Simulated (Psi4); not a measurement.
Run report: BH3, geometry relaxation (part 1 of 3)

System: BH3, SMILES B.
Method: r2SCAN/cc-pVDZ, RKS (Psi4 1.11).

The run did not end well. The geometry comes from this level: PBE0-D4/def2-TZVP.

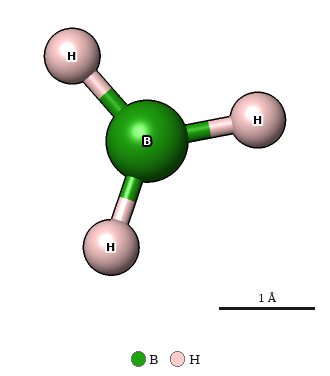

The input geometry (ball-and-stick view, seen on its broad side).

Outcome

| quantity | value |
| --- | --- |
| outcome | not converged |
| hardware | 1 thread of Intel Xeon (Granite Rapids), 16 GiB of memory available, shared host |
| wall time | 26 s |
| peak memory | 0.29 GiB |

The run did not converge: “Could not converge geometry optimization in 50 iterations.” Its last values are not results.

Input (job.in)
```
memory 1600 MB

molecule {
  B      0.013900    -0.015100    -0.005100
  H      0.982200     0.381700     0.568800
  H     -0.276200    -1.171800     0.043000
  H     -0.664400     0.744900    -0.626900
  symmetry c1
}

set {
  basis                cc-pVDZ
  puream               true
  scf_type             pk
  dft_radial_points    35
  dft_spherical_points 110
  g_convergence        gau_tight
  geom_maxiter         50
}

E, wfn = optimize("r2scan", return_wfn=True)
print_variables()
```

Command:
```bash
psi4 -i job.in -o job.out -n 1
```

The program's output
```
Psi4 1.11 release

gradient() will perform analytic gradient computation.

   => Loading Basis Set <=

    Name: CC-PVDZ
    Role: ORBITAL
    Keyword: BASIS

         ---------------------------------------------------------
                                   SCF
                              RKS Reference
                        1 Threads,   1525 MiB Core
         ---------------------------------------------------------

  ==> Geometry <==

    Molecular point group: c1
    Full point group: C1

    Geometry (in Angstrom), charge = 0, multiplicity = 1:

       Center              X                  Y                   Z               Mass
    ------------   -----------------  -----------------  -----------------  -----------------
         B            0.000007181934    -0.000007181934    -0.000014363868    11.009305360000
         H            0.968307181934     0.396792818066     0.573885636132     1.007825032230
         H           -0.290092818066    -1.156707181934     0.048085636132     1.007825032230
         H           -0.678292818066     0.759992818066    -0.621814363868     1.007825032230

  Running in c1 symmetry.

  Rotational constants: A =      7.82926  B =      7.82820  C =      3.91436 [cm^-1]
  Rotational constants: A = 234715.19328  B = 234683.61580  C = 117349.70254 [MHz]
  Nuclear repulsion =    7.418838234776623

  Charge       = 0
  Multiplicity = 1
  Electrons    = 8
  Nalpha       = 4
  Nbeta        = 4

  ==> Algorithm <==

  SCF Algorithm Type is PK.
  DIIS enabled.
  MOM disabled.
  Fractional occupation disabled.
  Guess Type is SAD.
  Energy threshold   = 1.00e-08
  Density threshold  = 1.00e-08
  Integral threshold = 1.00e-12

  ==> Primary Basis <==

  Basis Set: CC-PVDZ
    Blend: CC-PVDZ
    Number of shells: 15
    Number of basis functions: 29
    Number of Cartesian functions: 30
    Spherical Harmonics?: true
    Max angular momentum: 2

  ==> DFT Potential <==

   => LibXC <=

    Version 7.1.2

   => Composite Functional: R2SCAN <=

    r2SCAN Meta-GGA XC Functional  (0.1021/acs.jpclett.0c02405)

    Deriv               =              1
    GGA                 =           TRUE
    Meta                =           TRUE

    Exchange Hybrid     =          FALSE
    MP2 Hybrid          =          FALSE

   => Exchange Functionals <=

    1.0000   XC_MGGA_X_R2SCAN

   => Correlation Functionals <=

    1.0000   XC_MGGA_C_R2SCAN

   => LibXC Density Thresholds  <==

    XC_MGGA_C_R2SCAN:  1.00E-15
    XC_MGGA_X_R2SCAN:  1.00E-11

   => Molecular Quadrature <=

    Radial Scheme          =       TREUTLER
    Pruning Scheme         =           NONE
    Nuclear Scheme         =       TREUTLER

    Blocking Scheme        =         OCTREE
    BS radius alpha        =              1
    Pruning alpha          =              1
    Radial Points          =             35
    Spherical Points       =            110
    Total Points           =          15195
    Total Blocks           =            153
    Max Points             =            248
    Max Functions          =             29
    Weights Tolerance      =       1.00E-15

  ==> Integral Setup <==

  Using in-core PK algorithm.
   Calculation information:
      Number of atoms:                   4
      Number of AO shells:              15
      Number of primitives:             37
      Number of atomic orbitals:        30
      Number of basis functions:        29

      Integral cutoff                 1.00e-12
      Number of threads:                 1

  Performing in-core PK
  Using 189660 doubles for integral storage.
  We computed 7260 shell quartets total.
  Whereas there are 7260 unique shell quartets.

  ==> DiskJK: Disk-Based J/K Matrices <==

    J tasked:                  Yes
    K tasked:                   No
    wK tasked:                  No
    Memory [MiB]:             1110
    Schwarz Cutoff:          1E-12

  Cached 100.0% of DFT collocation blocks in 0.033 [GiB].

  Minimum eigenvalue in the overlap matrix is 1.6788653714E-02.
  Reciprocal condition number of the overlap matrix is 4.1431881761E-03.
    Using symmetric orthogonalization.

  ==> Pre-Iterations <==

  SCF Guess: Superposition of Atomic Densities via on-the-fly atomic UHF (no occupation information).

   -------------------------
    Irrep   Nso     Nmo
   -------------------------
     A         29      29
   -------------------------
    Total      29      29
   -------------------------

  ==> Iterations <==

                        Total Energy        Delta E     RMS |[F,P]|

   @RKS iter SAD:   -26.09646923391669   -2.60965e+01   0.00000e+00
   @RKS iter   1:   -26.53056405255207   -4.34095e-01   7.40712e-03 DIIS/ADIIS
   @RKS iter   2:   -26.55529667794556   -2.47326e-02   5.34098e-03 DIIS/ADIIS
   @RKS iter   3:   -26.57434960363043   -1.90529e-02   2.30064e-04 DIIS/ADIIS
   @RKS iter   4:   -26.57438450240006   -3.48988e-05   1.78443e-05 DIIS
   @RKS iter   5:   -26.57438469787552   -1.95475e-07   1.95558e-06 DIIS
   @RKS iter   6:   -26.57438470112076   -3.24524e-09   1.42673e-07 DIIS
   @RKS iter   7:   -26.57438470113558   -1.48148e-11   4.25321e-08 DIIS
   @RKS iter   8:   -26.57438470113689   -1.31450e-12   9.46982e-10 DIIS
  Energy and wave function converged.

  ==> Post-Iterations <==

   Electrons on quadrature grid:
      Ntotal   =    7.9999035194 ; deviation = -9.648e-05

    Orbital Energies [Eh]
    ---------------------

    Doubly Occupied:

       1A     -6.658618     2A     -0.482231     3A     -0.320654
       4A     -0.320600

    Virtual:

       5A     -0.089921     6A      0.132905     7A      0.152537
       8A      0.152644     9A      0.268896    10A      0.269063
      11A      0.342905    12A      0.372548    13A      0.621209
      14A      0.621339    15A      0.641584    16A      0.641868
      17A      0.681779    18A      1.047125    19A      1.142179
      20A      1.142195    21A      1.303532    22A      1.534248
      23A      1.701370    24A      1.701671    25A      2.028785
      26A      2.029507    27A      2.265360    28A      2.351274
      29A      2.351642

    Final Occupation by Irrep:
              A
    DOCC [     4 ]
    NA   [     4 ]
    NB   [     4 ]

  @RKS Final Energy:   -26.57438470113689

   => Energetics <=

    Nuclear Repulsion Energy =              7.4188382347766231
    One-Electron Energy =                 -49.0463373871917767
    Two-Electron Energy =                  20.1576679965953041
    DFT Exchange-Correlation Energy =      -5.1045535453170423
    Empirical Dispersion Energy =           0.0000000000000000
    VV10 Nonlocal Energy =                  0.0000000000000000
    Total Energy =                        -26.5743847011368928

Computation Completed

Properties will be evaluated at   0.000000,   0.000000,   0.000000 [a0]

Properties computed using the SCF density matrix

 Multipole Moments:

 ------------------------------------------------------------------------------------
     Multipole            Electronic (a.u.)      Nuclear  (a.u.)        Total (a.u.)
 ------------------------------------------------------------------------------------

 L = 1.  Multiply by 2.5417464519 to convert [e a0] to [Debye]
 Dipole X            :          0.0001687           -0.0000804            0.0000883
 Dipole Y            :          0.0002480            0.0000804            0.0003284
 Dipole Z            :         -0.0002515            0.0001608           -0.0000907
 Magnitude           :                                                    0.0003519

 ------------------------------------------------------------------------------------

	total time  =          1 seconds =       0.02 minutes

         ------------------------------------------------------------
                                   SCF GRAD
         ------------------------------------------------------------

  ==> Geometry <==

    Molecular point group: c1
    Full point group: C1

    Geometry (in Angstrom), charge = 0, multiplicity = 1:

       Center              X                  Y                   Z               Mass
    ------------   -----------------  -----------------  -----------------  -----------------
         B            0.000007181934    -0.000007181934    -0.000014363868    11.009305360000
         H            0.968307181934     0.396792818066     0.573885636132     1.007825032230
         H           -0.290092818066    -1.156707181934     0.048085636132     1.007825032230
         H           -0.678292818066     0.759992818066    -0.621814363868     1.007825032230

  Nuclear repulsion =    7.418838234776623

  ==> Basis Set <==

  Basis Set: CC-PVDZ
    Blend: CC-PVDZ
    Number of shells: 15
    Number of basis functions: 29
    Number of Cartesian functions: 30
    Spherical Harmonics?: true
    Max angular momentum: 2

  ==> DirectJKGrad: Integral-Direct SCF Gradients <==

    Gradient:                    1
    J tasked:                  Yes
    K tasked:                   No
    wK tasked:                  No
    Integrals threads:           1
    Schwarz Cutoff:          1E-12

   => Molecular Quadrature <=

    Radial Scheme          =       TREUTLER
    Pruning Scheme         =           NONE
    Nuclear Scheme         =       TREUTLER

    Blocking Scheme        =         OCTREE
    BS radius alpha        =              1
    Pruning alpha          =              1
    Radial Points          =             35
    Spherical Points       =            110
    Total Points           =          15195
    Total Blocks           =            153
    Max Points             =            248
    Max Functions          =             29
    Weights Tolerance      =       1.00E-15

  -Total Gradient:
     Atom            X                  Y                   Z
    ------   -----------------  -----------------  -----------------
       1        0.000017100475     0.000089581940    -0.000028105154
       2       -0.004408433133    -0.001735183049    -0.002620827228
       3        0.001325307960     0.005194679454    -0.000193644791
       4        0.003044807502    -0.003418859585     0.002799919478

	total time  =          0 seconds =       0.00 minutes

    			-----------------------------------------

    			 OPTKING 3.0: for geometry optimizations

    			        with contributions from

    			-----------------------------------------

	                            ===> Fragment 1 <==

	 Z (Atomic Numbers)          Masses                          Geom
	       5.000000            11.009305          0.00001357 -0.00001357 -0.00002714
	       1.000000             1.007825          1.82983538  0.74982975  1.08448668
	       1.000000             1.007825         -0.54819598 -2.18585978  0.09086868
	       1.000000             1.007825         -1.28178766  1.43617828 -1.17505885

	 - Coordinate -           - BOHR/RAD -       - ANG/DEG -
	 R(1,2)           =         2.255368           1.193489
	 R(1,3)           =         2.255376           1.193493
	 R(1,4)           =         2.255296           1.193451
	 B(2,1,3)         =         2.094449         120.003116
	 B(2,1,4)         =         2.094310         119.995137
	 B(3,1,4)         =         2.094426         120.001746
	 O(2,1,3,4)       =        -0.000197          -0.011309
	 O(3,1,2,4)       =         0.000197           0.011308
	 O(4,1,2,3)       =        -0.000197          -0.011309

	        --- Internal Coordinate Step in ANG or DEG, aJ/ANG or AJ/DEG ---
	-------------------------------------------------------------------------------
	           Coordinate      Previous         Force          Change          New
	           ----------      --------        ------          ------        ------
	               R(1,2)       1.19349        0.04461        0.01138       1.20487
	               R(1,3)       1.19349        0.04394        0.01121       1.20470
	               R(1,4)       1.19345        0.04445        0.01134       1.20479
	             B(2,1,3)     120.00312        0.00000        0.00335     120.00646
	             B(2,1,4)     119.99514        0.00000        0.00320     119.99834
	             B(3,1,4)     120.00175       -0.00000       -0.00687     119.99488
	           O(2,1,3,4)      -0.01131        0.00000        0.19030       0.17899
	           O(3,1,2,4)       0.01131       -0.00000       -0.19030      -0.17900
	           O(4,1,2,3)      -0.01131        0.00000        0.19032       0.17901
	-------------------------------------------------------------------------------

	                                 ==> Convergence Check <==

	Measures of convergence in internal coordinates in au.

	Criteria marked as inactive (o), active & met (*), and active & unmet ( ).

	----------------------------------------------------------------------------------------------~
	   Step    Total Energy     Delta E     Max Force     RMS Force      Max Disp      RMS Disp   ~
	----------------------------------------------------------------------------------------------~
	  Convergence Criteria              o    1.50e-05 *    1.00e-05 *    6.00e-05 *    4.00e-05 *~
	----------------------------------------------------------------------------------------------~
	     1     -26.57438470   -2.66e+01 o    5.42e-03      3.11e-03      2.15e-02      1.25e-02    ~
	----------------------------------------------------------------------------------------------

Next Geometry in Ang
	Fragment 1 (Ang)

	    B  -0.0005376309   0.0001403966   0.0008114468
	    H   0.9777327304   0.4004943053   0.5790961585
	    H  -0.2926806592  -1.1676400970   0.0482349808
	    H  -0.6845857125   0.7670766673  -0.6280000415

    Structure for next step:
    Molecular point group: c1
    Full point group: C1

    Geometry (in Angstrom), charge = 0, multiplicity = 1:

    B           -0.000149330452     0.000035214045     0.000222872839
    H            0.978121030783     0.400389122766     0.578507584529
    H           -0.292292358775    -1.167745279544     0.047646406831
    H           -0.684197412122     0.766971484673    -0.628588615485

gradient() will perform analytic gradient computation.

  ==> Geometry <==

    Molecular point group: c1
    Full point group: C1

    Geometry (in Angstrom), charge = 0, multiplicity = 1:

       Center              X                  Y                   Z               Mass
    ------------   -----------------  -----------------  -----------------  -----------------
         B           -0.000149330452     0.000035214045     0.000222872839    11.009305360000
         H            0.978121030783     0.400389122766     0.578507584529     1.007825032230
         H           -0.292292358775    -1.167745279544     0.047646406831     1.007825032230
         H           -0.684197412122     0.766971484673    -0.628588615485     1.007825032230

  Running in c1 symmetry.

  Rotational constants: A =      7.68336  B =      7.68153  C =      3.84123 [cm^-1]
  Rotational constants: A = 230341.24898  B = 230286.49570  C = 115157.13049 [MHz]
  Nuclear repulsion =    7.349200802000423

  Charge       = 0
  Multiplicity = 1
  Electrons    = 8
  Nalpha       = 4
  Nbeta        = 4

  ==> Algorithm <==

  SCF Algorithm Type is PK.
  DIIS enabled.
  MOM disabled.
  Fractional occupation disabled.
  Guess Type is READ.
  Energy threshold   = 1.00e-08
  Density threshold  = 1.00e-08
  Integral threshold = 1.00e-12

   => Molecular Quadrature <=

    Radial Scheme          =       TREUTLER
    Pruning Scheme         =           NONE
    Nuclear Scheme         =       TREUTLER

    Blocking Scheme        =         OCTREE
    BS radius alpha        =              1
    Pruning alpha          =              1
    Radial Points          =             35
    Spherical Points       =            110
    Total Points           =          15150
    Total Blocks           =            157
    Max Points             =            252
    Max Functions          =             29
    Weights Tolerance      =       1.00E-15
```
